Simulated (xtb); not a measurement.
**Calculation of the molecule and its ions, with input and output: C₃H₄CuFN₂**

The run: calculation of the molecule and its ions of C₃H₄CuFN₂ (Cu(pzH)F). Method and program: GFN1-xTB (xtb 6.7.1).

The geometry was optimised with GFN1-xTB.

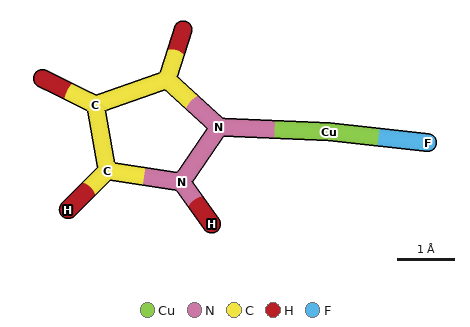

The structure (stick view, seen at a tilt). Sticks mark near contacts.

### Input file (input.xyz)
```
11

Cu    -0.03086500     0.04579300    -2.57837500
N     -0.10245400     0.11167400    -0.61589500
C     -0.81291100     0.79697000     0.27305200
C     -0.45091600     0.42910300     1.56879000
C      0.52788500    -0.52636100     1.41110600
N      0.70721300    -0.68763100     0.09292500
H     -1.54712000     1.51858500    -0.04639900
H     -0.84902800     0.80839700     2.49376300
H      1.09732800    -1.09097700     2.13077000
H      1.33346400    -1.29435900    -0.41006200
F      0.12740300    -0.11119300    -4.31969500
```

Machine: 1 thread of Intel Xeon (Granite Rapids), 16 GiB of memory available, shared host.

Command:
```bash
xtb input.xyz --gfn 1 --acc 0.1 --vipea > out.txt
```

### Log
```
* xtb version 6.7.1
   ID    Z sym.   atoms
    1   29 Cu     1
    2    7 N      2, 6
    3    6 C      3-5
    4    1 H      7-10
    5    9 F      11

           -------------------------------------------------
          |                Calculation Setup                |
           -------------------------------------------------

          program call               : xtb input.xyz --gfn 1 --acc 0.1 --vipea
          coordinate file            : input.xyz
          omp threads                :                     1

           -------------------------------------------------
          |                 G F N 1 - x T B                 |
           -------------------------------------------------

      * Hamiltonian:
        H0-scaling (s, p, d)           1.850000    2.250000    2.000000
        zeta-weighting                 0.000000
      * Dispersion:
        s8                             2.400000
        a1                             0.630000
        a2                             5.000000
        s9                             0.000000
      * Repulsion:
        kExp                           1.500000
        rExp                           1.000000
      * Coulomb:
        alpha                          2.000000
        third order                    atomic
        anisotropic                    false
      * Halogen bond correction:
        rad-scale                      1.300000
        damping                        0.440000

          ...................................................
          :                      SETUP                      :
          :.................................................:
          :  # basis functions                  42          :
          :  # atomic orbitals                  41          :
          :  # shells                           23          :
          :  # electrons                        44          :
          :  # halogen bonds                     0          :
          :  max. iterations                   250          :
          :  Hamiltonian                  GFN1-xTB          :
          :  restarted?                      false          :
          :  GBSA solvation                  false          :
          :  PC potential                    false          :
          :  electronic temp.          300.0000000     K    :
          :  accuracy                    0.1000000          :
          :  -> integral cutoff          0.3500000E+02      :
          :  -> integral neglect         0.1000000E-08      :
          :  -> SCF convergence          0.1000000E-06 Eh   :
          :  -> wf. convergence          0.2000000E-05 e    :
          :  Broyden damping             0.4000000          :
          :  net charge                          0          :
          :  unpaired electrons                  0          :
          ...................................................

 iter      E             dE          RMSdq      gap      omega  full diag
   1    -24.6513874 -0.246514E+02  0.101E+01    4.68       0.0  T
   2    -24.7173086 -0.659211E-01  0.595E+00    2.80       1.0  T
   3    -24.7134639  0.384462E-02  0.122E+00    1.90       1.0  T
   4    -24.7209918 -0.752782E-02  0.151E-01    2.02       1.0  T
   5    -24.7212679 -0.276110E-03  0.238E-02    2.14       1.3  T
   6    -24.7212722 -0.431314E-05  0.930E-03    2.17       3.2  T
   7    -24.7212724 -0.273746E-06  0.226E-03    2.17      13.3  T
   8    -24.7212725 -0.407547E-07  0.615E-04    2.17      49.0  T
   9    -24.7212725 -0.169072E-08  0.112E-04    2.18     268.6  T
  10    -24.7212725 -0.952127E-12  0.335E-05    2.18     899.9  T
  11    -24.7212725 -0.455813E-11  0.142E-05    2.18    2130.2  T
  12    -24.7212725 -0.717648E-12  0.278E-06    2.18   10837.1  T

   *** convergence criteria satisfied after 12 iterations ***

         #    Occupation            Energy/Eh            Energy/eV
      -------------------------------------------------------------
         1        2.0000           -0.8711851             -23.7062
       ...           ...                  ...                  ...
        16        2.0000           -0.4314451             -11.7402
        17        2.0000           -0.4313538             -11.7377
        18        2.0000           -0.3966135             -10.7924
        19        2.0000           -0.3966115             -10.7923
        20        2.0000           -0.3884285             -10.5697
        21        2.0000           -0.3880334             -10.5589
        22        2.0000           -0.3746060             -10.1935 (HOMO)
        23                         -0.2946634              -8.0182 (LUMO)
        24                         -0.2323417              -6.3223
        25                         -0.1781270              -4.8471
        26                         -0.1401541              -3.8138
        27                         -0.1355200              -3.6877
       ...                                ...                  ...
        41                          0.6703817              18.2420
      -------------------------------------------------------------
                  HL-Gap            0.0799427 Eh            2.1754 eV
             Fermi-level           -0.3346347 Eh           -9.1059 eV

 SCC (total)                   0 d,  0 h,  0 min,  0.008 sec
 SCC setup                      ...        0 min,  0.000 sec (  0.644%)
 Dispersion                     ...        0 min,  0.000 sec (  0.315%)
 classical contributions        ...        0 min,  0.000 sec (  0.140%)
 integral evaluation            ...        0 min,  0.002 sec ( 23.952%)
 iterations                     ...        0 min,  0.002 sec ( 28.022%)
 molecular gradient             ...        0 min,  0.004 sec ( 45.862%)
 printout                       ...        0 min,  0.000 sec (  1.011%)

         :::::::::::::::::::::::::::::::::::::::::::::::::::::
         ::                     SUMMARY                     ::
         :::::::::::::::::::::::::::::::::::::::::::::::::::::
         :: total energy             -24.521163645321 Eh    ::
         :: gradient norm              0.000027025948 Eh/a0 ::
         :: HOMO-LUMO gap              2.175350318452 eV    ::
         ::.................................................::
         :: SCC energy               -24.721272490116 Eh    ::
         :: -> electrostatic           0.066909794168 Eh    ::
         :: repulsion energy           0.204228654103 Eh    ::
         :: dispersion energy         -0.004119809308 Eh    ::
         :: halogen bond corr.         0.000000000000 Eh    ::
         :: add. restraining           0.000000000000 Eh    ::
         :: total charge              -0.000000000000 e     ::
         :::::::::::::::::::::::::::::::::::::::::::::::::::::

           -------------------------------------------------
          |        vertical delta SCC IP calculation        |
           -------------------------------------------------

 iter      E             dE          RMSdq      gap      omega  full diag
   1    -24.2196431 -0.242196E+02  0.226E+00    2.18       0.0  T
   2    -24.2309505 -0.113074E-01  0.147E+00    3.19       1.0  T
   3    -24.2327201 -0.176958E-02  0.422E-01    4.05       1.0  T
   4    -24.2335936 -0.873582E-03  0.171E-01    4.08       1.0  T
   5    -24.2337182 -0.124530E-03  0.749E-02    3.87       1.0  T
   6    -24.2337555 -0.372853E-04  0.136E-02    3.91       2.2  T
   7    -24.2337575 -0.209655E-05  0.429E-03    3.93       7.0  T
   8    -24.2337576 -0.441872E-07  0.219E-03    3.92      13.8  T
   9    -24.2337576  0.202970E-08  0.923E-04    3.92      32.7  T
  10    -24.2337576 -0.691035E-08  0.114E-04    3.92     264.8  T
  11    -24.2337576 -0.456843E-10  0.335E-05    3.92     900.7  T
  12    -24.2337576 -0.294165E-11  0.165E-05    3.92    1826.6  T
  13    -24.2337576 -0.182965E-11  0.594E-06    3.92    5073.7  T
     SCC iter.                  ...        0 min,  0.002 sec
     gradient                   ...        0 min,  0.003 sec
------------------------------------------------------------------------
empirical IP shift (eV):    4.8455
delta SCC IP (eV):    8.4205
------------------------------------------------------------------------
           -------------------------------------------------
          |        vertical delta SCC EA calculation        |
           -------------------------------------------------

 iter      E             dE          RMSdq      gap      omega  full diag
   1    -24.8566703 -0.248567E+02  0.274E+00    2.01       0.0  T
   2    -24.8913284 -0.346581E-01  0.169E+00    1.42       1.0  T
   3    -24.8927708 -0.144238E-02  0.849E-01    1.51       1.0  T
   4    -24.8934695 -0.698759E-03  0.334E-01    1.46       1.0  T
   5    -24.8941916 -0.722015E-03  0.805E-02    1.44       1.0  T
   6    -24.8942365 -0.449494E-04  0.143E-02    1.45       2.1  T
   7    -24.8942372 -0.736132E-06  0.598E-03    1.45       5.0  T
   8    -24.8942373 -0.693862E-07  0.972E-04    1.45      31.0  T
   9    -24.8942373 -0.199358E-08  0.360E-04    1.45      83.9  T
  10    -24.8942373 -0.214371E-09  0.723E-05    1.45     417.0  T
  11    -24.8942373 -0.165201E-10  0.320E-05    1.45     941.8  T
  12    -24.8942373 -0.463274E-11  0.907E-06    1.45    3325.6  T
  13    -24.8942373 -0.436984E-12  0.270E-07    1.45  100000.0  T
     SCC iter.                  ...        0 min,  0.002 sec
     gradient                   ...        0 min,  0.003 sec
------------------------------------------------------------------------
empirical EA shift (eV):    4.8455
delta SCC EA (eV):   -0.1389
------------------------------------------------------------------------
           -------------------------------------------------
          |                Property Printout                |
           -------------------------------------------------

    * Orbital Energies and Occupations

         #    Occupation            Energy/Eh            Energy/eV
      -------------------------------------------------------------
         1        2.0000           -0.6260023             -17.0344
       ...           ...                  ...                  ...
        11        2.0000           -0.3140595              -8.5460
        12        2.0000           -0.2950639              -8.0291
        13        2.0000           -0.2793792              -7.6023
        14        2.0000           -0.2793139              -7.6005
        15        2.0000           -0.2725812              -7.4173
        16        2.0000           -0.2389052              -6.5009
        17        2.0000           -0.2350991              -6.3974
        18        2.0000           -0.2347975              -6.3892
        19        2.0000           -0.2345780              -6.3832
        20        2.0000           -0.2277816              -6.1983
        21        2.0000           -0.2206335              -6.0037
        22        2.0000           -0.2116082              -5.7582
        23        1.0000           -0.0527758              -1.4361 (HOMO)
        24                          0.0005322               0.0145 (LUMO)
        25                          0.0169498               0.4612
        26                          0.0454886               1.2378
        27                          0.0635295               1.7287
        28                          0.0639215               1.7394
        29                          0.0721236               1.9626
        30                          0.0910704               2.4782
        31                          0.1246218               3.3911
        32                          0.3068858               8.3508
        33                          0.4060870              11.0502
        34                          0.4169922              11.3469
       ...                                ...                  ...
        41                          0.8981261              24.4393
      -------------------------------------------------------------
                  HL-Gap            0.0533081 Eh            1.4506 eV
             Fermi-level           -0.0791569 Eh           -2.1540 eV

  Mulliken/CM5 charges         n(s)   n(p)   n(d)
     1Cu    0.08469  0.27060   0.502  0.536  9.878
     2N    -0.27208 -0.49329   1.483  3.789  0.000
     3C     0.00728  0.03902   0.986  3.007  0.000
     4C    -0.13645 -0.17448   1.034  3.103  0.000
     5C    -0.04106 -0.01411   0.971  3.070  0.000
     6N    -0.19695 -0.50089   1.370  3.827  0.000
     7H    -0.03182  0.03395   1.032  0.000  0.000
     8H    -0.02900  0.02785   1.029  0.000  0.000
     9H    -0.03581  0.02918   1.036  0.000  0.000
    10H     0.17755  0.38218   0.822  0.000  0.000
    11F    -0.52634 -0.60001   1.820  5.706  0.000

Wiberg/Mayer (AO) data.
largest (>0.10) Wiberg bond orders for each atom

 ---------------------------------------------------------------------------
     #   Z sym  total        # sym  WBO       # sym  WBO       # sym  WBO
 ---------------------------------------------------------------------------
     1  29 Cu   1.590 --    11 F    0.821     2 N    0.682
     2   7 N    3.165 --     3 C    1.230     6 N    1.063     1 Cu   0.682
     3   6 C    3.886 --     4 C    1.437     2 N    1.230     7 H    0.978
                             5 C    0.138
     4   6 C    3.968 --     3 C    1.437     5 C    1.424     8 H    0.982
     5   6 C    3.799 --     4 C    1.424     6 N    1.132     9 H    0.977
                             3 C    0.138
     6   7 N    3.274 --     5 C    1.132     2 N    1.063    10 H    0.933
     7   1 H    1.007 --     3 C    0.978
     8   1 H    1.004 --     4 C    0.982
     9   1 H    1.001 --     5 C    0.977
    10   1 H    0.985 --     6 N    0.933
    11   9 F    0.841 --     1 Cu   0.821
 ---------------------------------------------------------------------------

Topologies differ in total number of bonds
Writing topology from bond orders to xtbtopo.mol

 dipole moment from electron density (au)
     X       Y       Z
   0.3991  -0.3994   3.4134  total (Debye):    8.794

           -------------------------------------------------
          | TOTAL ENERGY              -24.694128468767 Eh   |
          | GRADIENT NORM               0.148555912695 Eh/α |
          | HOMO-LUMO GAP               1.450586763243 eV   |
           -------------------------------------------------

------------------------------------------------------------------------
------------------------------------------------------------------------
 total:
 *  cpu-time:     0 d,  0 h,  0 min,  0.028 sec
 * ratio c/w:     1.000 speedup
 SCF:
 *  cpu-time:     0 d,  0 h,  0 min,  0.023 sec
 * ratio c/w:     1.000 speedup
```

### Standard error
```
normal termination of xtb
```

### Key numbers

| quantity | value |
| --- | --- |
| outcome | converged |
| electrons treated | 44 |
| total energy | −24.521164 hartree |
| dispersion energy | −0.004120 hartree |
| basis functions | 42 |
| peak memory | 0.071 GiB |

### Notes

Settings chosen away from the usual ones: method = gfn1-xtb; task = vipea; x = {"accuracy": 0.1}; geo = {"prev": "A"}.
